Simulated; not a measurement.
**Band-structure calculation of Ga5N**

- system: Ga5N (6 atoms in the cell)
- method: DFT PBE, scalar-relativistic, plane waves, PAW, spin-polarised

The structure was made by a generator, so it may or may not be a known phase. Figures and captions count atoms from 1; the log counts them from 0 in places.

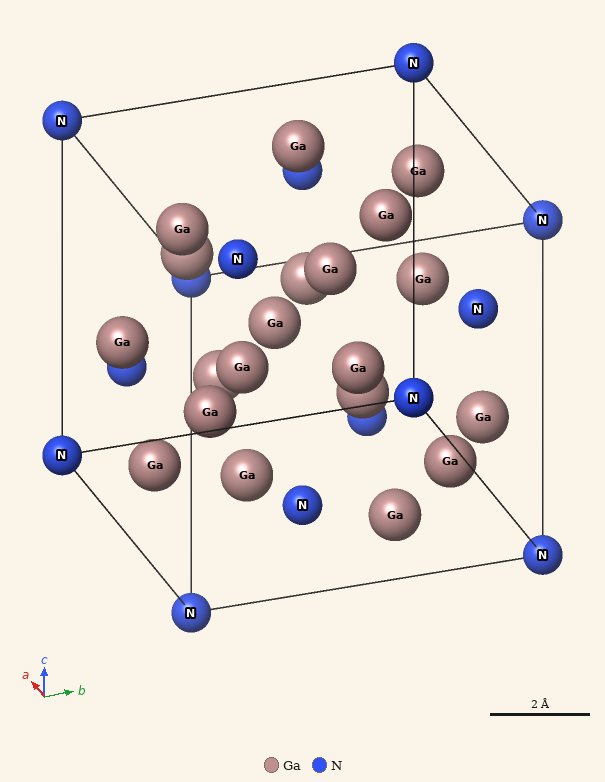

The structure as given in the input (ball-and-stick view of the cell 4 times as large as that of the calculation, set on its symmetry axes, seen at an oblique angle). An atom can appear more than once, as a periodic image.

Summary:

```csv
quantity,value
outcome,converged
space group (tolerance 0.01 Å),F-43m (216)
electrons treated,70
free energy,−19294.0930 eV
Fermi energy,8.249 eV
gap on the k-point mesh,none (metallic)
net moment of the cell,1.58 μB
integrated absolute moment,1.80 μB
pressure,0.03 GPa
largest force (length of the vector),0.002 eV/Å
hardware,"1 thread of Intel Xeon @ 2.50GHz (Skylake/Cascade Lake), 189 GiB of memory available, shared host"
wall time,4 min
peak memory,0.7 GiB
```

Warnings of the run: the state was not tested for a lower one.

The input:
```yaml
crystal:
  lattice:
    - [0.0, 3.8187974397, 3.8187974397]
    - [3.8187974397, 0.0, 3.8187974397]
    - [3.8187974397, 3.8187974397, 0.0]
  atoms:
    - { symbol: Ga, position: [0.75, 0.75, 0.75] }
    - { symbol: Ga, position: [0.3746087344, 0.3746087344, 0.8761737967] }
    - { symbol: Ga, position: [0.3746087344, 0.8761737967, 0.3746087344] }
    - { symbol: Ga, position: [0.8761737967, 0.3746087344, 0.3746087344] }
    - { symbol: Ga, position: [0.3746087344, 0.3746087344, 0.3746087344] }
    - { symbol: "N", position: [0.0, 0.0, 0.0], spin: 1.72 }
basis:
  ecutwfc: 420
kpoints:
  mp_grid: { grid: [8, 8, 8] }
  band_path:
    path:
      - [[0.0, 0.0, 0.0], [-0.5, -0.5, 0.0], [-0.375, -0.375, 0.25]]
      - [[-0.375, 0.0, 0.375], [0.0, 0.0, 0.0], [0.0, 0.0, 0.5], [-0.5, -0.25, 0.25], [-0.5, -0.5, 0.0]]
    npoints: 14
hamiltonian:
  xc: pbe
scf:
  occupations: { method: gaussian, width: 0.1 }
  n_extra_bands: 15
output:
  forces: true
  stress: true
  eigenvalues: true
  populations: true
  dos: { projected: true, de: 0.02, nscf_kmesh: { grid: [10, 10, 10] } }
  bader: true
  write_density: true
  write_potential: true
  elf: true
  volumetric_format: npy
magnetization:
  spin_polarized: true
checkpoint:
  read: start.run
  write: ck
  compress: false
  write_wavefunctions: false
  write_every: 100000
```

Command:
```bash
dft run input.yaml --threads 1 --pin off --max-ram 2560MiB --backend cpu --events-out ev --progress --plain --runs-dir out
```

Log:
```
Warning: checkpoint.read: spin seed differs: saved da0daec9bf8d…, current 63fba3a1819a…; the loaded state replaces the seed-built initial guess (but the starting_ns of a DFT+U solve that opens without the state's occupation matrices), so the run may converge into the producing seed's basin, or, where the symmetry group that follows from this deck's starting moments and starting_ns does not hold the saved magnetisation, lose that magnetisation at its first build. Where atoms have moved since the state was saved, this difference can also decide whether moments are moved with them. A self-consistent run of this deck without the state starts from its starting moments and, under a DFT+U term, its starting_ns
scf.n_extra_bands = 15 over 35 filled bands (N_el = 70.0): the run solves 50 bands
Engine: dft, x86_64-unknown-linux-gnu
Pseudopotentials: kind: paw
Pseudopotential: Ga, paw, valence charge 13, recommended cutoff 420 eV (normal), Ga.paw
Pseudopotential: N, paw, valence charge 5, recommended cutoff 420 eV (normal), N.paw
Functional definition: PBE
  parameter kappa = 0.804
  parameter beta = 0.06672455060314922
  exchange = pbe_x(kappa = kappa, mu = beta*pi^2/3)
  correlation = pbe_c(beta = beta)
Crystal: 6 atoms, lattice volume = 111.381 Å³
Basis set: ecut = 420 eV, 2109 PW (Γ), exchange–correlation on 80×80×80 points (8 copies of the dense FFT grid, shifted against one another)
Bands: 50, of which v1, the nominal top of the filled ones, is band 35 counted from 1 (34 counted from 0)
Symmetry: 24 space group operations
Space group: F-43m (ITA 216), of the structure as read, at distance tolerance 4.8e-5 Å
Magnetic group: BNS 216.74 (UNI 1576), of the structure as read, at distance tolerance 4.8e-5 Å
k-points: 29 of 512 (time reversal used)
Non-local potential: Ga, projectors of the file, l = 0: 2, l = 1: 2, l = 2: 3, l = 3: 1
Non-local potential: N, projectors of the file, l = 0: 2, l = 1: 2, l = 2: 1
PAW form: soft (Blöchl's): semilocal exchange-correlation on the pseudo side does not see the compensation charge
PAW one-centre angular grid: Ga, 590 points (default); XC on 64 Gauss nodes
PAW one-centre angular grid: N, 110 points (default); XC on 64 Gauss nodes
Initial density: read from a saved state, or passed on in memory by an earlier SCF of this step, an earlier step, the calling program or the single point that the run made first
Stability of the state it starts from, as read at its close in the collinear treatment: not read negative (Ritz values of 1 − χ₀K, real part plus size of imaginary part, from 1.0 to 1.0, by its mixing steps under the symmetry group of the SCF that read it); its run was given moments
Starting moments: Σ|m| = 1.72 μB on 1 of 6 sites; this step starts from the density that it was given
Initial wavefunctions: pseudopotential atomic-orbital guess
Functional: x = pbe(κ = 0.804, μ = 0.2195149727645171), c = pbe(β = 0.06672455060314922)
iter 1 solved again at ethr=7.43e-8 eV; its pass at ethr=3.10e-3 eV (dr2=5.20e-5 eV) is discarded
SCF iter   1: F=—  HF=-19294.093032 eV  |F-HF|=—  |Δ(HF+E_count)|=         —  Δρ=1.48e-7 (↑1.48e-7 ↓6.47e-8)  dr2=2.58e-11  dr2_m=5.20e-12  M=1.579 μB ∫|m|=1.805 μB  β_m=0.30  ethr=7.43e-8  ⟨swp⟩=2.8  Hψ=16750  notcnv=0
eigensolver tolerance schedule: the retry pair's looser diagonalisation over-reported the residual by 2013589.82 of it (diagonalisation noise at an unbounded share of the residual, at the tolerance the schedule requests for it); recorded, not acted on — ethr = c·dr2/N_el stays at c = 1.0e-1
preconditioner: auto → Kerker (q_TF=auto, 2.525 Å⁻¹)  [metal: Δε(μ)=0.010 eV  Ē_g=17.438 eV  σ=0.100 eV  W_gap=0.06  n_scr=26 (ndim 8)  ℏωp=29.4 eV  f_vac=0.000  D(μ)=3.13/eV (n_scr^D=14)]
spin=Collinear: Kerker preconditioning applied to the charge; magnetization (m = ρ↑ − ρ↓) channel mixes plain (no charge-response kernel on spin).
SCF iter   2: F=-19294.093032 eV  HF=-19294.093032 eV  |F-HF|=1.82e-11  |Δ(HF+E_count)|=   4.57e-8  Δρ=8.43e-8 (↑8.43e-8 ↓7.79e-8)  dr2=3.15e-11  dr2_m=8.11e-14  M=1.579 μB ∫|m|=1.805 μB  ethr=1.00e-12  ⟨swp⟩=10.3  Hψ=17402  notcnv=0
SCF 1 converged in 2 iterations: F = -19294.093032 eV  dr2 = 3.15e-11
  greatest PAW one-centre occupation: 0.995 electrons in one spin orbital (limit 2), on the Ga atom at site 0 (counted from 0), in its partial waves of l = 2
NSCF: frozen V_eff on 86 k-points
NSCF: frozen V_eff on 47 k-points
SCF converged after 2 iterations
Magnetization: 1.5789 μB (35.7895 up, 34.2105 down)
Absolute magnetization: 1.7975 μB (∫|ρ↑−ρ↓|, with the PAW one-centre terms)
Spin contamination: 0.2223 ħ² per cell (⟨S²⟩ above its minimum at these occupations)
Per-site moments (μB) at R_I (Å): [(0.02075596705395537, 1.3065049306281953), (0.0018569586674849305, 1.1103861853228334), (0.001856958667484466, 1.1103861853228334), (0.0018569586674850203, 1.1103861853228334), (0.0018569586674846666, 1.1103861853228334), (1.567190526000476, 1.3057615943986576)]
Free energy (F): -19294.093032 eV
Harris-Foulkes:  -19294.093032 eV  (|F-HF|=1.82e-11)
Internal energy: -19294.077365 eV  (E = F + TS)
E sigma→0 (E₀):  -19294.085198 eV
Entropy (-TS):   -0.015668 eV (-2.611 meV/atom)
Fermi energy:    8.249415 eV
--- Per-component energies (eV) ---
  E_band       = -265.409932
  E_kinetic    = 691.761993
  E_local      = -9777.744042  (includes V_loc(G=0)·N_el)
  E_nonlocal   = 2157.448292
  E_hartree    = 4533.649801
  E_xc         = -403.667950
  E_vxc        = -362.224150  (∫ρ·V_xc dr)
  E_paw        = -10051.290365  (= ΣΔE_a)
  E_vpaw       = -2041.951241  (= ΣTr[D̂ρ^β])
  E_aug_tail   = -0.000360  (compensation charges beyond the density's cutoff)
  E_ewald      = -6444.234734
  E_smearing   = -0.015668  (= −TS)
  E_closure    = 0.000000  (closes the sum)
  Σ components = -19294.093032   (vs F -19294.093032, Δ=0.00e0)
--- Forces (eV/Å), atoms counted from 1 ---
  atom   1  Ga     0.00000000    -0.00000000     0.00000000
  atom   2  Ga    -0.00121555    -0.00121555     0.00121555
  atom   3  Ga    -0.00121555     0.00121555    -0.00121555
  atom   4  Ga     0.00121555    -0.00121555    -0.00121555
  atom   5  Ga     0.00121555     0.00121555     0.00121555
  atom   6  N     -0.00000000    -0.00000000     0.00000000
  max |Σ_I F_I| component: 6.41e-17 eV/Å
--- Stress (GPa, compression-positive) ---
        0.028038      -0.000000      -0.000000
        0.000000       0.028038       0.000000
       -0.000000       0.000000       0.028038
  P = ⅓ Tr σ = 0.0280 GPa (0.280 kbar)
--- Band table (eV; the first three rows and the last of 58) ---
  k-point 0 ↑: bands = ["-7.1867", "-6.9824", "-6.9824", "-6.9824", "-6.9427", "-6.9427", "-6.7739", "-6.7739", "-6.7739", "-6.6124", "-6.6124", "-6.6078", "-6.6078", "-6.6078", "-6.5700", "-6.5700", "-6.5700", "-6.4908", "-6.4908", "-6.4846", "-6.4846", "-6.4846", "-6.4133", "-6.4133", "-6.4133", "-5.3929", "-1.7786", "3.7628", "5.0989", "5.0989", "5.0989", "5.1760", "5.5590", "5.5590", "5.5590", "6.9848", "6.9848", "6.9848", "8.8687", "8.8687", "12.3441", "12.3441", "12.3441", "17.1665", "18.0766", "18.0766", "18.0766", "19.5763", "19.5763", "19.5763"]
  k-point 1 ↑: bands = ["-7.1699", "-6.9780", "-6.9715", "-6.9715", "-6.9333", "-6.9333", "-6.7765", "-6.7697", "-6.7697", "-6.6208", "-6.6208", "-6.6080", "-6.6076", "-6.6076", "-6.5832", "-6.5689", "-6.5689", "-6.4970", "-6.4970", "-6.4898", "-6.4804", "-6.4804", "-6.4310", "-6.4310", "-6.4133", "-5.3670", "-1.7271", "3.1231", "4.3933", "4.8385", "4.8385", "5.2329", "5.8160", "5.8160", "6.5267", "6.8458", "6.8458", "7.7908", "9.2082", "9.2082", "11.9843", "12.5223", "12.5223", "17.0273", "17.0273", "17.4334", "18.1383", "18.7103", "19.4198", "19.4198"]
  k-point 2 ↑: bands = ["-7.1276", "-6.9623", "-6.9554", "-6.9554", "-6.8929", "-6.8929", "-6.7827", "-6.7568", "-6.7568", "-6.6430", "-6.6430", "-6.6272", "-6.6084", "-6.6056", "-6.6056", "-6.5706", "-6.5706", "-6.5120", "-6.5120", "-6.4968", "-6.4854", "-6.4854", "-6.4631", "-6.4631", "-6.4133", "-5.3027", "-1.5681", "1.9573", "3.8909", "4.5849", "4.5849", "5.5511", "5.6713", "5.6713", "7.1573", "7.1573", "7.3917", "9.5259", "9.8125", "9.8125", "11.4040", "12.9652", "12.9652", "15.4944", "15.4944", "16.7511", "18.2990", "18.5674", "19.3993", "19.3993"]
  k-point 28 ↓: bands = ["-6.9182", "-6.9103", "-6.9094", "-6.9077", "-6.7882", "-6.7841", "-6.7729", "-6.7688", "-6.7245", "-6.7020", "-6.6864", "-6.6791", "-6.6780", "-6.6529", "-6.6164", "-6.6088", "-6.5628", "-6.5571", "-6.5395", "-6.5354", "-6.5027", "-6.4903", "-6.4824", "-6.4771", "-6.4745", "-2.9053", "-0.1408", "-0.0575", "1.3950", "3.5875", "5.6143", "6.3422", "6.3510", "8.8284", "9.0901", "9.3622", "9.9616", "10.7363", "10.9390", "11.2322", "12.2035", "12.5363", "13.7424", "15.0771", "15.3707", "15.5043", "15.9902", "16.3862", "16.4221", "18.1521"]
--- Löwdin populations: 6 sites ---
  site symbol       q [e]    m [muB]
     0     Ga     12.8412     0.0098
     1     Ga     12.9037    -0.0316
     2     Ga     12.9037    -0.0316
     3     Ga     12.9037    -0.0316
     4     Ga     12.9037    -0.0316
     5      N      5.3790     1.6899
  spilling = 0.002360 (of n_electrons = 70.000000)
--- Bader charges: 6 sites ---
  site symbol  charge [e]  shift [e]    m [muB]
     0     Ga      0.2164     0.0000     0.0229
     1     Ga      0.1087     0.0000    -0.0088
     2     Ga      0.1087     0.0000    -0.0088
     3     Ga      0.1087     0.0000    -0.0088
     4     Ga      0.1087     0.0000    -0.0088
     5      N     -0.6511     0.0000     1.5912
  estimated error of the sums over rays = 5.0e-4 e
```

File bader_charges.tsv:
```
# site	symbol	x_ang	y_ang	z_ang	partial_charge_e	electrons	volume_ang3	relative_density_drop	shared_charge_e	partial_wave_shift_e	spin_moment_mub
# quadrature_error_electrons = 5.0e-4
0	Ga	5.7282	5.7282	5.7282	0.21643	30.78357	21.07	-	0.21643	0.00000	0.02288
1	Ga	4.7765	4.7765	2.8611	0.10865	30.89135	18.24	-	0.10865	0.00000	-0.00878
2	Ga	4.7765	2.8611	4.7765	0.10866	30.89134	18.24	-	0.10866	0.00000	-0.00878
3	Ga	2.8611	4.7765	4.7765	0.10865	30.89135	18.24	-	0.10865	0.00000	-0.00878
4	Ga	2.8611	2.8611	2.8611	0.10866	30.89134	18.24	-	0.10866	0.00000	-0.00878
5	N	0.0000	0.0000	0.0000	-0.65106	7.65106	17.35	-	-0.65106	0.00000	1.59118
```

File populations.tsv:
```
# site	symbol	l	j	q_up	q_dn
# orbitals = lowdin
# n_electrons = 70.000000
# spilling = 0.002360
0	Ga	0_4S	-	0.743920	0.740466
0	Ga	1_4P	-	0.685348	0.678892
0	Ga	2_3D	-	4.996209	4.996332
1	Ga	0_4S	-	0.629344	0.615109
1	Ga	1_4P	-	0.814583	0.860536
1	Ga	2_3D	-	4.992115	4.991967
2	Ga	0_4S	-	0.629344	0.615109
2	Ga	1_4P	-	0.814583	0.860536
2	Ga	2_3D	-	4.992115	4.991967
3	Ga	0_4S	-	0.629344	0.615109
3	Ga	1_4P	-	0.814583	0.860536
3	Ga	2_3D	-	4.992115	4.991967
4	Ga	0_4S	-	0.629344	0.615109
4	Ga	1_4P	-	0.814583	0.860536
4	Ga	2_3D	-	4.992115	4.991967
5	N	0_2S	-	0.960365	0.948861
5	N	1_2P	-	2.574103	0.895689
```

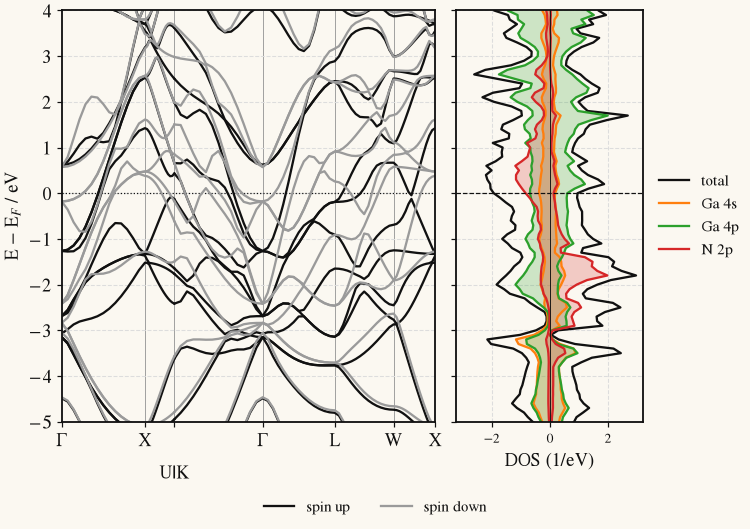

Band structure along Γ–X–U|K–Γ–L–W–X and density of states (projected on Löwdin-orthogonalised atomic shells), with energies from the Fermi level. Bands cross the Fermi level: a metal at this level of theory.

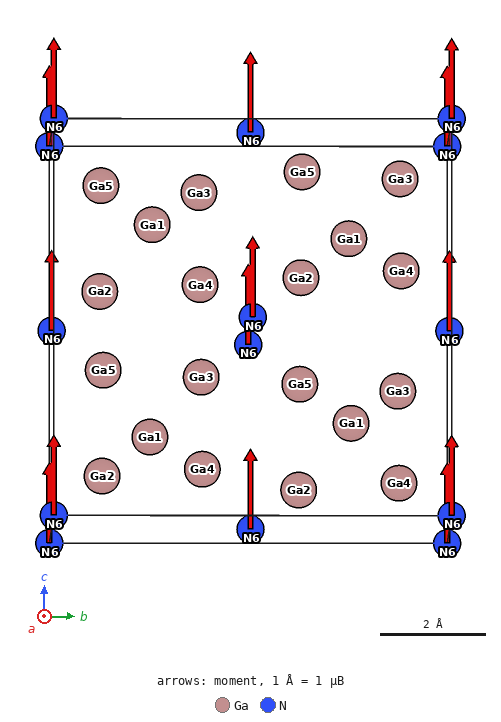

Magnetic moments of the sites as red arrows (ball-and-stick view of the cell 4 times as large as that of the calculation, set on its symmetry axes, seen at an oblique angle; atoms are numbered from 1 in the order of the input); small moments hardly show. The run is collinear, so the axis drawn is arbitrary. Site moments: N6 (1.57 μB). They are counted near the atoms and needn't add up to the moment of the cell.

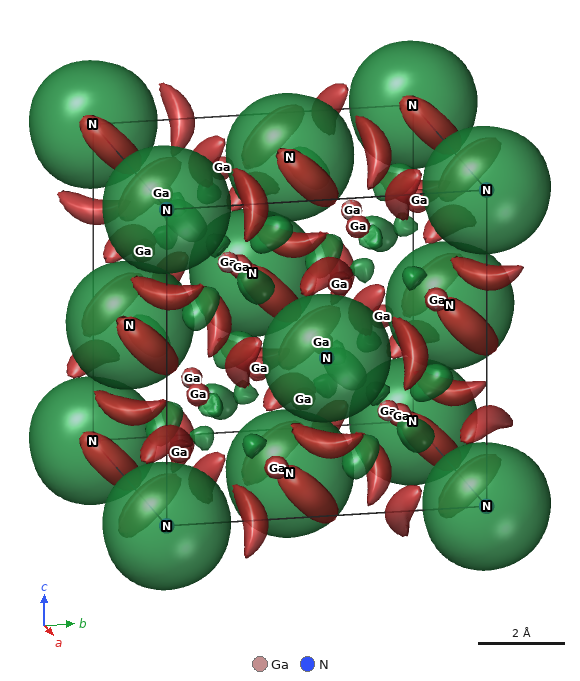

Isosurfaces of the magnetisation density (up minus down) at +0.005 (green) and −0.005 e/Å³ (red), seen slightly off an axis. Sticks mark near contacts. The outline is the cell set on symmetry axes. The cell of the calculation (6 atoms) carries 1.6 μB net. Core electrons are frozen (PAW), so the fields are smoothed inside the atomic spheres.

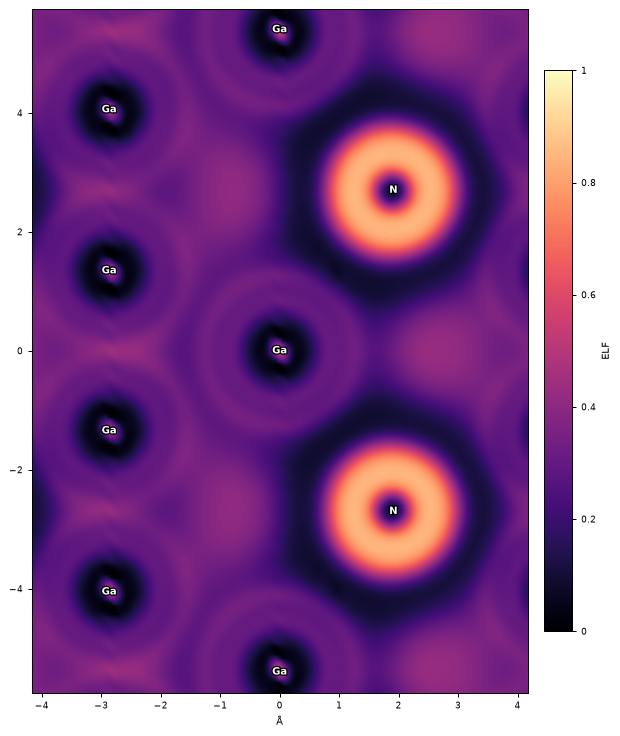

ELF on the (011) plane of the conventional cell. Atoms in the plane: Ga and N. Ga–Ga (2.69 Å): the ELF is about 0.45 at the midpoint; no shared electron pair. The strong features right at Ga lie inside the PAW spheres (semicore, d or f shells) and say nothing about bonding.
